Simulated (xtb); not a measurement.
Run report: C$_{3}$H$_{3}$ClZn, molecular dynamics

The run: molecular dynamics of C$_{3}$H$_{3}$ClZn, SMILES CC#[C][Zn][Cl]. Method and program: GFN2-xTB (xtb 6.7.1 later snapshot).

The starting geometry was optimised with GFN2-xTB.

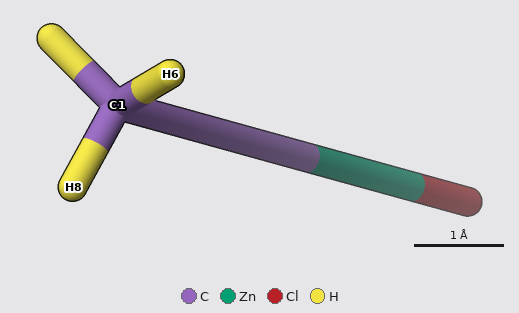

**Figure 1.** The structure as given in the input (stick view, seen at a tilt; atoms are numbered from 1 in the order of the input). Sticks mark near contacts. Bond lengths as drawn: Cl–Zn 2.08 Å, C–C 1.20 to 1.45 Å, C–H 1.09 Å and C–Zn 1.90 Å.

Key numbers:

```json
{"quantity": "outcome", "value": "finished"}
{"quantity": "trajectory", "value": "10 frames kept, 180 fs"}
{"quantity": "electrons treated", "value": "24"}
{"quantity": "potential energy (first step)", "value": "−13.008820 hartree"}
{"quantity": "dispersion energy (first step)", "value": "−0.004051 hartree"}
{"quantity": "basis functions (first step)", "value": "29"}
{"quantity": "hardware", "value": "1 thread of Arm Neoverse V1, 24 GiB of memory available, shared host"}
{"quantity": "wall time", "value": "5.2 s"}
{"quantity": "peak memory", "value": "0.073 GiB"}
```

Notes:

So short a trajectory is not equilibrated.

Input file (mol.xyz):
```
8

C      0.284429    -1.374809     1.080771
C      0.052406    -0.253169     0.199150
C     -0.140585     0.681966    -0.533770
Zn    -0.446416     2.157935    -1.696504
Cl    -0.780599     3.770092    -2.966056
H     -0.229631    -1.212337     2.026808
H     -0.091404    -2.287956     0.621921
H      1.351801    -1.481723     1.267669
```

File input.inp:
```
$md
   temp=300
   time=0.2
   step=0.1
   dump=20
   hmass=1
   shake=0
   nvt=false
$end
```

Run as:
```bash
xtb mol.xyz -u 0 --input input.inp --md --gfn2 --parallel 1 | tee xtb.out
```

What the program printed:
```
* xtb version 6.7.1
   ID    Z sym.   atoms
    1    6 C      1-3
    2   30 Zn     4
    3   17 Cl     5
    4    1 H      6-8

           -------------------------------------------------
          |                Calculation Setup                |
           -------------------------------------------------

          program call               : xtb mol.xyz -u 0 --input input.inp --md --gfn2 --parallel 1
          coordinate file            : mol.xyz
          omp threads                :                     1

           -------------------------------------------------
          |                 G F N 2 - x T B                 |
           -------------------------------------------------

      * Hamiltonian:
        H0-scaling (s, p, d)           1.850000    2.230000    2.230000
        zeta-weighting                 0.500000
      * Dispersion:
        s8                             2.700000
        a1                             0.520000
        a2                             5.000000
        s9                             5.000000
      * Repulsion:
        kExp                           1.500000    1.000000
        rExp                           1.000000
      * Coulomb:
        alpha                          2.000000
        third order                    shell-resolved
        anisotropic                    true
        a3                             3.000000
        a5                             4.000000
        cn-shift                       1.200000
        cn-exp                         4.000000
        max-rad                        5.000000

          ...................................................
          :                      SETUP                      :
          :.................................................:
          :  # basis functions                  29          :
          :  # atomic orbitals                  28          :
          :  # shells                           14          :
          :  # electrons                        24          :
          :  max. iterations                   250          :
          :  Hamiltonian                  GFN2-xTB          :
          :  restarted?                      false          :
          :  GBSA solvation                  false          :
          :  PC potential                    false          :
          :  electronic temp.          300.0000000     K    :
          :  accuracy                    1.0000000          :
          :  -> integral cutoff          0.2500000E+02      :
          :  -> integral neglect         0.1000000E-07      :
          :  -> SCF convergence          0.1000000E-05 Eh   :
          :  -> wf. convergence          0.1000000E-03 e    :
          :  Broyden damping             0.4000000          :
          :  net charge                          0          :
          :  unpaired electrons                  0          :
          ...................................................

 iter      E             dE          RMSdq      gap      omega  full diag
   1    -13.1317237 -0.131317E+02  0.136E+01    4.89       0.0  T
   2    -13.1557867 -0.240629E-01  0.664E+00    6.06       1.0  T
   3    -13.0303261  0.125461E+00  0.459E+00    4.55       1.0  T
   4    -13.1938970 -0.163571E+00  0.121E+00    5.46       1.0  T
   5    -13.1985814 -0.468435E-02  0.628E-01    5.51       1.0  T
   6    -13.2020058 -0.342438E-02  0.124E-01    5.49       1.0  T
   7    -13.2020235 -0.177089E-04  0.233E-02    5.51       1.5  T
   8    -13.2020241 -0.609278E-06  0.120E-02    5.50       2.9  T
   9    -13.2020244 -0.272662E-06  0.842E-03    5.50       4.2  T
  10    -13.2020246 -0.181561E-06  0.490E-03    5.50       7.2  T
  11    -13.2020246 -0.373612E-07  0.201E-03    5.50      17.6  T
  12    -13.2020246 -0.351507E-07  0.533E-04    5.50      66.4  T
  13    -13.2020246 -0.164217E-08  0.528E-05    5.50     669.5  T

   *** convergence criteria satisfied after 13 iterations ***

         #    Occupation            Energy/Eh            Energy/eV
      -------------------------------------------------------------
         1        2.0000           -1.0366779             -28.2094
       ...           ...                  ...                  ...
         6        2.0000           -0.5086534             -13.8412
         7        2.0000           -0.5042496             -13.7213
         8        2.0000           -0.4295136             -11.6877
         9        2.0000           -0.4295121             -11.6876
        10        2.0000           -0.4199228             -11.4267
        11        2.0000           -0.4167531             -11.3404
        12        2.0000           -0.4167529             -11.3404 (HOMO)
        13                         -0.2145147              -5.8372 (LUMO)
        14                         -0.1919746              -5.2239
        15                         -0.1919726              -5.2238
        16                         -0.0597288              -1.6253
        17                         -0.0597277              -1.6253
       ...                                ...                  ...
        28                          1.2077776              32.8653
      -------------------------------------------------------------
                  HL-Gap            0.2022382 Eh            5.5032 eV
             Fermi-level           -0.3156338 Eh           -8.5888 eV

 SCC (total)                   0 d,  0 h,  0 min,  0.004 sec
 SCC setup                      ...        0 min,  0.000 sec (  1.608%)
 Dispersion                     ...        0 min,  0.000 sec (  0.870%)
 classical contributions        ...        0 min,  0.000 sec (  0.172%)
 integral evaluation            ...        0 min,  0.000 sec ( 12.215%)
 iterations                     ...        0 min,  0.002 sec ( 62.163%)
 molecular gradient             ...        0 min,  0.001 sec ( 21.434%)
 printout                       ...        0 min,  0.000 sec (  1.257%)

         :::::::::::::::::::::::::::::::::::::::::::::::::::::
         ::                     SUMMARY                     ::
         :::::::::::::::::::::::::::::::::::::::::::::::::::::
         :: total energy             -13.008819701509 Eh    ::
         :: gradient norm              0.000092243052 Eh/a0 ::
         :: HOMO-LUMO gap              5.503180301075 eV    ::
         ::.................................................::
         :: SCC energy               -13.202043754236 Eh    ::
         :: -> isotropic ES            0.055546726409 Eh    ::
         :: -> anisotropic ES          0.000848519003 Eh    ::
         :: -> anisotropic XC          0.007403335002 Eh    ::
         :: -> dispersion             -0.004051267420 Eh    ::
         :: repulsion energy           0.193224052728 Eh    ::
         :: add. restraining           0.000000000000 Eh    ::
         :: total charge              -0.000000000000 e     ::
         :::::::::::::::::::::::::::::::::::::::::::::::::::::

           -------------------------------------------------
          |                Property Printout                |
           -------------------------------------------------

    * Orbital Energies and Occupations

         #    Occupation            Energy/Eh            Energy/eV
      -------------------------------------------------------------
         1        2.0000           -1.0366779             -28.2094
         2        2.0000           -0.6367996             -17.3282
         3        2.0000           -0.6140760             -16.7099
         4        2.0000           -0.5406148             -14.7109
         5        2.0000           -0.5086552             -13.8412
         6        2.0000           -0.5086534             -13.8412
         7        2.0000           -0.5042496             -13.7213
         8        2.0000           -0.4295136             -11.6877
         9        2.0000           -0.4295121             -11.6876
        10        2.0000           -0.4199228             -11.4267
        11        2.0000           -0.4167531             -11.3404
        12        2.0000           -0.4167529             -11.3404 (HOMO)
        13                         -0.2145147              -5.8372 (LUMO)
        14                         -0.1919746              -5.2239
        15                         -0.1919726              -5.2238
        16                         -0.0597288              -1.6253
        17                         -0.0597277              -1.6253
        18                          0.0502861               1.3684
        19                          0.0502862               1.3684
        20                          0.0504929               1.3740
        21                          0.0504929               1.3740
        22                          0.0532092               1.4479
        23                          0.1400779               3.8117
       ...                                ...                  ...
        28                          1.2077776              32.8653
      -------------------------------------------------------------
                  HL-Gap            0.2022382 Eh            5.5032 eV
             Fermi-level           -0.3156338 Eh           -8.5888 eV

     #   Z          covCN         q      C6AA      α(0)
     1   6          3.754    -0.096    22.381     6.746
     2   6          1.962     0.004    30.979     8.988
     3   6          1.828    -0.108    34.174     9.445
     4  30          1.621     0.292   121.672    21.547
     5  17          0.772    -0.307   108.821    15.957
     6   1          0.925     0.072     2.065     2.247
     7   1          0.925     0.072     2.065     2.247
     8   1          0.925     0.072     2.065     2.247

 Mol. C6AA /au·bohr⁶  :       1739.711881
 Mol. C8AA /au·bohr⁸  :      70256.473797
 Mol. α(0) /au        :         69.426032

Wiberg/Mayer (AO) data.
largest (>0.10) Wiberg bond orders for each atom

 ---------------------------------------------------------------------------
     #   Z sym  total        # sym  WBO       # sym  WBO       # sym  WBO
 ---------------------------------------------------------------------------
     1   6      3.984 --     2      1.064     7      0.959     8      0.959
                             6      0.959
     2   6      3.976 --     3      2.818     1      1.064
     3   6      3.968 --     2      2.818     4      0.823     5      0.217
     4  30      1.825 --     5      0.917     3      0.823
     5  17      1.151 --     4      0.917     3      0.217
     6   1      0.995 --     1      0.959
     7   1      0.994 --     1      0.959
     8   1      0.994 --     1      0.959
 ---------------------------------------------------------------------------

Topologies differ in total number of bonds
Writing topology from bond orders to xtbtopo.mol

molecular dipole:
                 x           y           z       tot (Debye)
 q only:        0.325      -1.568       1.234
   full:        0.264      -1.274       1.001       4.171
molecular quadrupole (traceless):
                xx          xy          yy          xz          yz          zz
 q only:        7.426       3.009      -6.478      -2.368      11.433      -0.949
  q+dip:        4.369       1.771      -3.808      -1.394       6.727      -0.561
   full:        6.345       2.572      -5.534      -2.024       9.769      -0.811

           -------------------------------------------------
          | TOTAL ENERGY              -13.008819701509 Eh   |
          | GRADIENT NORM               0.000092243052 Eh/α |
          | HOMO-LUMO GAP               5.503180301075 eV   |
           -------------------------------------------------
           -------------------------------------------------
          |               Molecular Dynamics                |
           -------------------------------------------------
 trajectories on xtb.trj or xtb.trj.<n>

 MD time /ps        :    0.20
 dt /fs             :    0.10
 SCC accuracy       :    2.00
 temperature /K     :  300.00
 max steps          :  2000
 block length (av.) :  5000
 dumpstep(trj) /fs  :   20.00   200
 dumpstep(coords)/fs: 1000.00 10000
 H atoms mass (amu) :     1
 # deg. of freedom  :    24
 SHAKE off
         time (ps)    <Epot>      Ekin   <T>   T     Etot       error
      0    0.00      0.00000   0.0485    0.    0.   -12.96037    0.0000
    200    0.02    -12.92927   0.0171  602.  450.   -12.97045   -0.0004
    400    0.04    -12.95945   0.0205  548.  540.   -12.97103    0.0001
    600    0.06    -12.97004   0.0121  543.  319.   -12.97120    0.0002
    800    0.08    -12.97471   0.0217  524.  571.   -12.97081   -0.0002
   1000    0.10    -12.97809   0.0300  528.  789.   -12.97107    0.0001
   1200    0.12    -12.98047   0.0222  534.  584.   -12.97044   -0.0005
   1400    0.14    -12.98167   0.0147  525.  388.   -12.97124    0.0003
   1600    0.16    -12.98276   0.0125  523.  330.   -12.97092   -0.0001
   1800    0.18    -12.98323   0.0187  512.  491.   -12.97111    0.0001
 average properties
 Epot               :  -12.983788397075520
 Epot (accurate SCC):  -12.990214549831476
 Ekin               :   1.9286529821507494E-002
 Etot               :  -12.964501867254011
 T                  :   507.51751443004235
 normal exit of md()

------------------------------------------------------------------------
------------------------------------------------------------------------
 total:
 *  cpu-time:     0 d,  0 h,  0 min,  5.129 sec
 * ratio c/w:     1.000 speedup
 SCF:
 *  cpu-time:     0 d,  0 h,  0 min,  0.004 sec
 * ratio c/w:     0.999 speedup
 MD:
 *  cpu-time:     0 d,  0 h,  0 min,  5.118 sec
 * ratio c/w:     1.000 speedup
```

Standard error:
```
normal termination of xtb
```

Trajectory as extended XYZ (Å, eV, eV/Å), 10 frames, from step=0 to step=9:
```
8
Properties=species:S:1:pos:R:3 step=0 time_fs=0.0 energy=-353.98802
C     0.2844   -1.3748    1.0808
C     0.0524   -0.2532    0.1991
C    -0.1406    0.6820   -0.5338
Zn   -0.4464    2.1579   -1.6965
Cl   -0.7806    3.7701   -2.9661
H    -0.2296   -1.2123    2.0268
H    -0.0914   -2.2880    0.6219
H     1.3518   -1.4817    1.2677
8
Properties=species:S:1:pos:R:3 step=1 time_fs=20.0 energy=-353.40945
C     0.2160   -1.4404    1.0719
C     0.1635   -0.1570    0.3527
C    -0.2362    0.6902   -0.4228
Zn   -0.3912    2.1380   -1.7745
Cl   -0.8498    3.7984   -2.9028
H    -0.3509   -1.2399    1.9028
H    -0.3132   -2.2824    0.5273
H     1.1736   -1.5747    1.2932
8
Properties=species:S:1:pos:R:3 step=2 time_fs=40.0 energy=-353.51845
C     0.1771   -1.3793    1.1274
C     0.0670   -0.1534    0.3191
C    -0.2012    0.7998   -0.3698
Zn   -0.3330    2.0882   -1.8149
Cl   -0.9210    3.8359   -2.8495
H    -0.4570   -1.5450    1.9726
H    -0.3518   -2.0008    0.3282
H     1.2443   -1.7178    1.2763
8
Properties=species:S:1:pos:R:3 step=3 time_fs=60.0 energy=-353.29370
C     0.1086   -1.3140    1.0310
C    -0.1080   -0.1417    0.2853
C    -0.0795    0.8785   -0.3517
Zn   -0.2809    2.0420   -1.8369
Cl   -0.9832    3.8520   -2.7892
H    -0.4065   -1.0940    2.0794
H    -0.1810   -2.3115    0.8224
H     1.2871   -1.2820    1.3215
8
Properties=species:S:1:pos:R:3 step=4 time_fs=80.0 energy=-353.54459
C     0.0626   -1.2047    1.1345
C    -0.1949   -0.1590    0.1620
C    -0.0076    0.8989   -0.3973
Zn   -0.2434    2.0361   -1.8669
Cl   -1.0260    3.8239   -2.7127
H    -0.3928   -1.1550    2.1931
H    -0.2562   -2.1212    0.6894
H     1.1466   -1.3790    1.3751
8
Properties=species:S:1:pos:R:3 step=5 time_fs=100.0 energy=-353.77711
C    -0.0436   -1.1896    1.2060
C    -0.0591   -0.1346    0.2114
C    -0.0342    0.8210   -0.5208
Zn   -0.2180    2.0663   -1.9112
Cl   -1.0565    3.7735   -2.6329
H    -0.6085   -0.9077    2.0699
H    -0.3975   -2.0818    0.7260
H     0.8906   -1.3926    1.5607
8
Properties=species:S:1:pos:R:3 step=6 time_fs=120.0 energy=-353.54781
C    -0.1635   -1.1732    1.2697
C     0.0884   -0.1072    0.3052
C    -0.0600    0.6449   -0.6325
Zn   -0.1875    2.0939   -1.9515
Cl   -1.1021    3.7605   -2.5765
H    -0.6996   -0.6470    1.9654
H    -0.6271   -2.0946    0.8209
H     0.8098   -1.3965    1.6525
8
Properties=species:S:1:pos:R:3 step=7 time_fs=140.0 energy=-353.36606
C    -0.1906   -1.0694    1.3884
C     0.0413   -0.1342    0.2468
C    -0.0010    0.5503   -0.7501
Zn   -0.1393    2.0718   -1.9573
Cl   -1.1761    3.8077   -2.5497
H    -0.9536   -0.7365    2.1301
H    -0.6968   -1.8167    0.6853
H     0.7863   -1.5939    1.7428
8
Properties=species:S:1:pos:R:3 step=8 time_fs=160.0 energy=-353.29753
C    -0.2107   -1.0099    1.3038
C    -0.1158   -0.1392    0.1899
C     0.0994    0.5358   -0.7792
Zn   -0.0940    2.0331   -1.9476
Cl   -1.2385    3.8438   -2.5245
H    -0.8340   -0.3045    2.0340
H    -0.7567   -1.9221    1.4038
H     0.9050   -1.1516    1.6476
8
Properties=species:S:1:pos:R:3 step=9 time_fs=180.0 energy=-353.46988
C    -0.2028   -0.8723    1.3508
C    -0.2337   -0.1975    0.0657
C     0.1445    0.5603   -0.7997
Zn   -0.0723    2.0286   -1.9525
Cl   -1.2556    3.8163   -2.4832
H    -0.7648   -0.4495    2.2224
H    -0.7469   -1.7861    1.2847
H     0.7922   -1.1242    1.6018
```

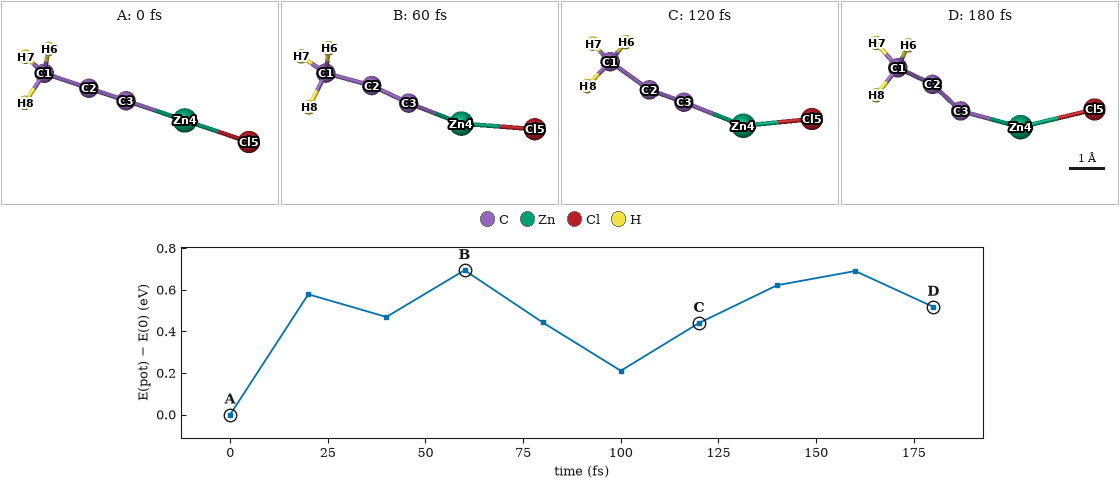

**Figure 2.** Frames of the molecular dynamics (ball-and-stick, seen at a tilt) above the curves, on which the letters mark them. The trajectory kept here has 10 frames over 180 fs. The potential energy ends 0.518 eV above its first value. After an unweighted best fit of the last frame on the first, the root-mean-square displacement is 0.50 Å, and Cl5 has moved furthest (0.87 Å).
